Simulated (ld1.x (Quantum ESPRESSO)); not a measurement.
**Ne: generating and testing an ultrasoft potential**

Do these settings give a usable potential? It is generated, then checked for transferability, scattering, ghosts and hardness.

Program: ld1.x (Quantum ESPRESSO) 7.5. Reference atom: PBE, scalar-relativistic, spherical and spin-unpolarised. All values are calculated.

## Step 1: The atom and the settings

Typed settings, in words:

```json
{
  "element": "neon (Ne, Z = 10)",
  "type": "ultrasoft",
  "frozen core": "[He]",
  "valence charge": "8",
  "reference configuration": "2s2 2p5.5 (charge +0.5)",
  "partial waves": "2s (bound): rcut 0.60, rcutus 0.75 bohr; 2s channel at -2.8 Ry: rcut 0.60, rcutus 0.75 bohr; 2p (bound): rcut 1.10, rcutus 1.20 bohr; 2p channel at -1.1 Ry: rcut 1.10, rcutus 1.20 bohr",
  "local potential": "all-electron potential smoothed inside 1.10 bohr (lloc = -1)",
  "core correction": "a·sin(br)/r model core inside 0.60 bohr",
  "augmentation charge": "PSQ, inside the norm-conserving radii"
}
```

The nodes and maxima of the atom's own shells, from an earlier all-electron run, set the scale for the radii.

All-electron outer shells of the reference configuration (PBE, scalar-relativistic, ld1.x):

| shell | level (eV) | outermost node (bohr) | outermost maximum (bohr) |
| --- | --- | --- | --- |
| 1s | -841.38 | – | 0.10 |
| 2s | -45.58 | 0.22 | 0.68 |
| 2p | -22.31 | – | 0.61 |

## Step 2: The generation run

The input, Ne.in:

```
 &input
   title='Ne', zed=10., rel=1, dft='PBE', iswitch=3,
   config='[He] 2s2 2p5.5',
   nld=2, rlderiv=1.30, eminld=-5.0, emaxld=5.0, deld=0.02
 /
 &inputp
   pseudotype=3, tm=.true., lloc=-1, rcloc=1.10,
   nlcc=.true., rcore=0.60,
   which_augfun='PSQ', rmatch_augfun_nc=.true.,
   file_pseudopw='Ne.UPF', file_wfcaegen='ae.wfc', file_wfcncgen='nc.wfc', file_beta='beta', file_chi='chi', file_wfcusgen='us.wfc'
 /
4
2S  1  0   2.00   0.00  0.60  0.75  0.0
2S  1  0   0.00  -2.80  0.60  0.75  0.0
2P  2  1   5.50   0.00  1.10  1.20  0.0
2P  2  1   0.00  -1.10  1.10  1.20  0.0
 &test
   configts(1)='2s2 2p5.5'
 /
```

Launch:

```console
$ ld1.x < Ne.in > Ne.out
```

Output in Ne.out (without the banner and most projector matrices):

```text
     Program LD1 v.7.5
     --------------------------- All-electron run ----------------------------

     Ne
     scalar relativistic calculation

     atomic number is 10.00
     dft =PBE   lsd =0 sic =0 latt =0  beta=0.20 tr2=1.0E-14
     Exchange-correlation= PBE
                           (   1   4   3   4   0   0   0)
     mesh =1113 r(mesh) =  99.22747 a.u. xmin = -7.00 dx = 0.01250
     1 Ry =  13.60569312 eV, c = 137.03599908

     n l     nl                  e(Ry)          e(Ha)          e(eV)
     1 0     1S 1( 2.00)       -61.8406       -30.9203      -841.3847
     2 0     2S 1( 2.00)        -3.3498        -1.6749       -45.5765
     2 1     2P 1( 5.50)        -1.6400        -0.8200       -22.3138

     final scf error:  5.0E-15 reached in  22 iterations

     Etot =    -257.375837 Ry,    -128.687919 Ha,   -3501.776662 eV

     Ekin =     257.340184 Ry,     128.670092 Ha,    3501.291575 eV
     Encl =    -615.414053 Ry,    -307.707026 Ha,   -8373.134744 eV
     Eh   =     124.946076 Ry,      62.473038 Ha,    1699.977966 eV
     Exc  =     -24.248045 Ry,     -12.124022 Ha,    -329.911459 eV

     normalization and overlap integrals

     s(1S/1S) =  1.000000  <r> =   0.1579  <r2> =    0.0337  r(max) =   0.1025
     s(2S/2S) =  1.000000  <r> =   0.8810  <r2> =    0.9427  r(max) =   0.6770
     s(2P/2P) =  1.000000  <r> =   0.9279  <r2> =    1.1340  r(max) =   0.6126

     ------------------------ End of All-electron run ------------------------

     --------------------- Generating US pseudopotential ---------------------

      Generating local potential from pseudized AE potential:
      Matching radius rcloc =   1.1000

      Local pseudo, rcloc= 1.102 Estimated cut-off energy=    19.93 Ry

      Computing core charge for nlcc:

       r > 0.60 : true rho core
       r < 0.60 : rho core = a sin(br)/r    a=   0.18  b=   4.70

      Integrated core pseudo-charge :   0.03
      Wfc-us  2S rcutus= 0.758  Estimated cut-off energy=    79.33 Ry
      Wfc-us  2S rcutus= 0.758  Estimated cut-off energy=    80.42 Ry
      Wfc-us  2P rcutus= 1.188  Estimated cut-off energy=    56.09 Ry
      Wfc-us  2P rcutus= 1.188  Estimated cut-off energy=    59.35 Ry

     Q pseudized with Bessel functions
     Expected ecutrho=     511.3957 due to l1=  0   l2=  1

     ------------------- End of pseudopotential generation -------------------

     [... the all-electron block is printed once more ...]


     Computing logarithmic derivative in   1.30498
     Computing logarithmic derivative in   1.30498
     Computing the partial wave expansion
     R is outside the sphere for l=    0 j= 0.00
     R is outside the sphere for l=    0 j= 0.00
     R is outside the sphere for l=    1 j= 0.00
     R is outside the sphere for l=    1 j= 0.00

     ---------------------- Testing the pseudopotential ----------------------

     Ne
     scalar relativistic calculation

     atomic number is 10.00   valence charge is  8.00
     dft =PBE   lsd =0 sic =0 latt =0  beta=0.20 tr2=1.0E-14
     mesh =1113 r(mesh) =  99.22747 xmin = -7.00 dx = 0.01250

     n l     nl             e AE (Ry)        e PS (Ry)    De AE-PS (Ry)
     1 0     2S   1( 2.00)       -3.34981       -3.34982        0.00001
     2 1     2P   1( 5.50)       -1.64003       -1.64004        0.00001

     eps = 6.1E-17  iter =  4

     Etot =    -257.375837 Ry,    -128.687919 Ha,   -3501.776662 eV
     Etotps =   -69.431393 Ry,     -34.715696 Ha,    -944.662222 eV

     Ekin =      29.224931 Ry,      14.612466 Ha,     397.625443 eV
     Encl =    -147.325562 Ry,     -73.662781 Ha,   -2004.466387 eV
     Ehrt =      57.056283 Ry,      28.528142 Ha,     776.290282 eV
     Ecxc =     -11.476002 Ry,      -5.738001 Ha,    -156.138962 eV
     (Ecc =      -0.017622 Ry,      -0.008811 Ha,      -0.239765 eV)
     Epseu=       3.088957 Ry,       1.544479 Ha,      42.027402 eV

     ---------------------- End of pseudopotential test ----------------------
```

It took 0.87 s on 1 thread, shared host. (Generation and the later configuration tests together.)

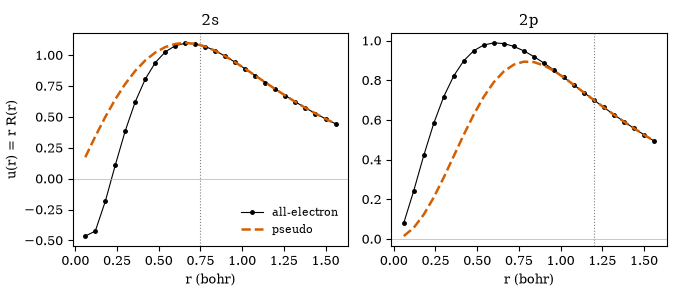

Bound waves of the atom and their pseudo partners (2s, 2p), with the matching radii dotted. The curves join 26 sampled radii.

## Step 3: Transferability test

The input, Ne.test.in:

```
 &input
   title='Ne', zed=10., rel=1, dft='PBE', iswitch=2,
   config='[He] 2s2 2p5.5'
 /
 &test
   file_pseudo='Ne.UPF', nconf=7,
   configts(1)='2s2 2p5.5',
   configts(2)='2s2 2p6',
   configts(3)='2s2 2p5',
   configts(4)='2s2 2p4',
   configts(5)='2s2 2p3',
   configts(6)='2s2 2p2',
   configts(7)='2s1 2p6'
 /
```

Launch:

```console
$ ld1.x < Ne.test.in > Ne.test.out
```

Ne.test.out, the pseudopotential blocks:

```text
     ---------------------- Testing the pseudopotential ----------------------

     Ne
     scalar relativistic calculation

     atomic number is 10.00   valence charge is  8.00
     dft =PBE   lsd =0 sic =0 latt =0  beta=0.20 tr2=1.0E-14
     mesh =1113 r(mesh) =  99.22747 xmin = -7.00 dx = 0.01250

     n l     nl             e AE (Ry)        e PS (Ry)    De AE-PS (Ry)
     1 0     2S   1( 2.00)       -3.34981       -3.34982        0.00001
     2 1     2P   1( 5.50)       -1.64003       -1.64004        0.00001

     eps = 6.1E-17  iter =  4

     Etot =    -257.375837 Ry,    -128.687919 Ha,   -3501.776662 eV
     Etotps =   -69.431393 Ry,     -34.715696 Ha,    -944.662222 eV

     Ekin =      29.224931 Ry,      14.612466 Ha,     397.625443 eV
     Encl =    -147.325562 Ry,     -73.662781 Ha,   -2004.466387 eV
     Ehrt =      57.056283 Ry,      28.528142 Ha,     776.290282 eV
     Ecxc =     -11.476002 Ry,      -5.738001 Ha,    -156.138962 eV
     (Ecc =      -0.017622 Ry,      -0.008811 Ha,      -0.239765 eV)
     Epseu=       3.088957 Ry,       1.544479 Ha,      42.027402 eV

     ---------------------- End of pseudopotential test ----------------------

     ---------------------- Testing the pseudopotential ----------------------

     Ne
     [...]
     n l     nl             e AE (Ry)        e PS (Ry)    De AE-PS (Ry)
     1 0     2S   1( 2.00)       -2.67573       -2.67551       -0.00022
     2 1     2P   1( 6.00)       -0.98004       -0.97914       -0.00090

     eps = 5.0E-16  iter =  9

     Etot =    -258.027612 Ry,    -129.013806 Ha,   -3510.644510 eV
     Etotps =   -70.082945 Ry,     -35.041473 Ha,    -953.527047 eV
     dEtot_ae =      -0.651775 Ry
     dEtot_ps =      -0.651553 Ry,   Delta E=      -0.000222 Ry

     [...]
     ---------------------- End of pseudopotential test ----------------------

     ---------------------- Testing the pseudopotential ----------------------

     Ne
     [...]
     n l     nl             e AE (Ry)        e PS (Ry)    De AE-PS (Ry)
     1 0     2S   1( 2.00)       -4.09021       -4.09181        0.00160
     2 1     2P   1( 5.00)       -2.37221       -2.37489        0.00269

     eps = 6.1E-15  iter = 13

     Etot =    -256.375699 Ry,    -128.187850 Ha,   -3488.169091 eV
     Etotps =   -68.430595 Ry,     -34.215297 Ha,    -931.045673 eV
     dEtot_ae =       1.000138 Ry
     dEtot_ps =       1.000798 Ry,   Delta E=      -0.000660 Ry

     [...]
     ---------------------- End of pseudopotential test ----------------------

     ---------------------- Testing the pseudopotential ----------------------

     Ne
     [...]
     n l     nl             e AE (Ry)        e PS (Ry)    De AE-PS (Ry)
     1 0     2S   1( 2.00)       -5.74246       -5.75377        0.01131  !
     2 1     2P   1( 4.00)       -4.02943       -4.04479        0.01536  !

     eps = 7.2E-16  iter = 14

     Etot =    -253.195543 Ry,    -126.597771 Ha,   -3444.900857 eV
     Etotps =   -65.242070 Ry,     -32.621035 Ha,    -887.663587 eV
     dEtot_ae =       4.180295 Ry
     dEtot_ps =       4.189322 Ry,   Delta E=      -0.009028 Ry

     [...]
     ---------------------- End of pseudopotential test ----------------------

     ---------------------- Testing the pseudopotential ----------------------

     Ne
     [...]
     n l     nl             e AE (Ry)        e PS (Ry)    De AE-PS (Ry)
     1 0     2S   1( 2.00)       -7.59575       -7.62568        0.02993  !
     2 1     2P   1( 3.00)       -5.92024       -5.95461        0.03437  !

     eps = 2.2E-16  iter =  9

     Etot =    -248.239490 Ry,    -124.119745 Ha,   -3377.470323 eV
     Etotps =   -60.260913 Ry,     -30.130457 Ha,    -819.891494 eV
     dEtot_ae =       9.136347 Ry
     dEtot_ps =       9.170479 Ry,   Delta E=      -0.034132 Ry

     [...]
     ---------------------- End of pseudopotential test ----------------------

     ---------------------- Testing the pseudopotential ----------------------

     Ne
     [...]
     n l     nl             e AE (Ry)        e PS (Ry)    De AE-PS (Ry)
     1 0     2S   1( 2.00)       -9.62731       -9.67459        0.04728  !
     2 1     2P   1( 2.00)       -8.02463       -8.06485        0.04023  !

     eps = 9.0E-15  iter = 19

     Etot =    -241.284394 Ry,    -120.642197 Ha,   -3282.841414 eV
     Etotps =   -53.265823 Ry,     -26.632912 Ha,    -724.718443 eV
     dEtot_ae =      16.091444 Ry
     dEtot_ps =      16.165570 Ry,   Delta E=      -0.074126 Ry

     [...]
     ---------------------- End of pseudopotential test ----------------------

     ---------------------- Testing the pseudopotential ----------------------

     Ne
     [...]
     n l     nl             e AE (Ry)        e PS (Ry)    De AE-PS (Ry)
     1 0     2S   1( 1.00)       -4.10537       -4.10560        0.00023
     2 1     2P   1( 6.00)       -2.38261       -2.38281        0.00020

     eps = 1.1E-15  iter =  7

     Etot =    -254.655281 Ry,    -127.327640 Ha,   -3464.761603 eV
     Etotps =   -66.710722 Ry,     -33.355361 Ha,    -907.645614 eV
     dEtot_ae =       2.720557 Ry
     dEtot_ps =       2.720670 Ry,   Delta E=      -0.000114 Ry

     [...]
     ---------------------- End of pseudopotential test ----------------------
```

Energies count from the reference configuration 2s2 2p5.5; the error is all-electron less pseudo.

| valence configuration | charge | ΔE all-electron (eV) | error AE − PS (meV) |
| --- | --- | --- | --- |
| 2s2 2p6 | 0 | -8.868 | -3.0 |
| 2s2 2p5 | +1 | 13.608 | -9.0 |
| 2s2 2p4 | +2 | 56.876 | -123 |
| 2s2 2p3 | +3 | 124.306 | -464 |
| 2s2 2p2 | +4 | 218.935 | -1009 |
| 2s1 2p6 | +1 | 37.015 | -1.6 |

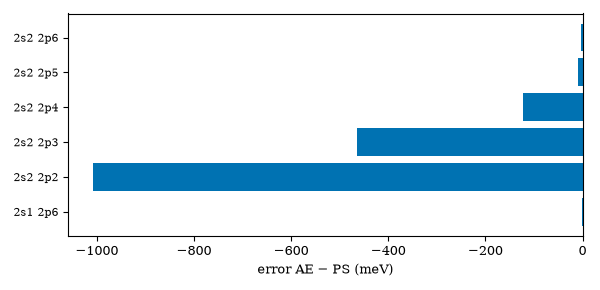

Error of the potential in each test configuration.

## Step 4: Scattering by logarithmic derivatives

Taken from the files of the generation run. The phase is arctan(r·u′/u) with u = r·R, unwrapped, with energies in Ry. A pole is an energy at which the radial function vanishes at the test radius. The pseudo phase is shifted by a multiple of π to meet the all-electron one at the reference energy. Levels narrower than the energy grid can be missing from the poles. Left out: s, where the overlap operator is not positive , so their phases aren't trusted. The last column is the largest difference on the grid between −1 and +1 Ry.

| channel | radius (bohr) | reference (Ry) | poles AE | poles PS | window around the reference with phases within 0.05 rad (Ry) | largest difference near zero (rad) |
| --- | --- | --- | --- | --- | --- | --- |
| p | 1.30 | -1.64 | 0.04 | 0.04 | the whole range | 0.000 |

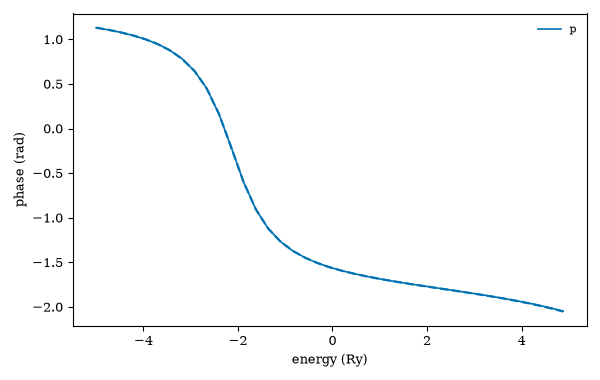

All-electron (solid) and pseudo (dashed) phases against energy.

## Step 5: Cutoff and ghost test in a Bessel basis

A separate test, outside the generator: the pseudo-atom's Hamiltonian at the reference potential is diagonalised in spherical Bessel functions j_l(qr) that vanish at 20 bohr, with q² up to the cutoff.

No cutoffs are read. The overlap operator is not positive in s (lowest eigenvalue -36.812), so the test is not defined there. The ghost test is not conclusive.

## Step 6: What came out

```
                                                quantity                   value
                                                 cutoffs          not determined
                                            bound ghosts          not determined
                            largest test error (AE − PS)  -1009 meV, for 2s2 2p2
largest phase difference near zero energy, channels read               0.000 rad
         lowest eigenvalue of the overlap (Bessel basis)             -36.812 (s)
               density cutoff estimated by the generator                  511 Ry
```

**Reading.** The overlap operator is not positive definite in s, so a plane-wave run would break down once the basis is large enough. By total energies transferability is poor: the largest error is 1009 meV on 218.9 eV, for 2s2 2p2. That test lies far up in energy; among those under 40 eV, nearer to bonding, the largest error is 9.0 meV. No cutoffs are read. Ghosts could not be judged. Near zero energy the phases of the channels with partial waves that could be evaluated agree within 0.001 rad. These are tests on the free atom; a crystal test is still owed.
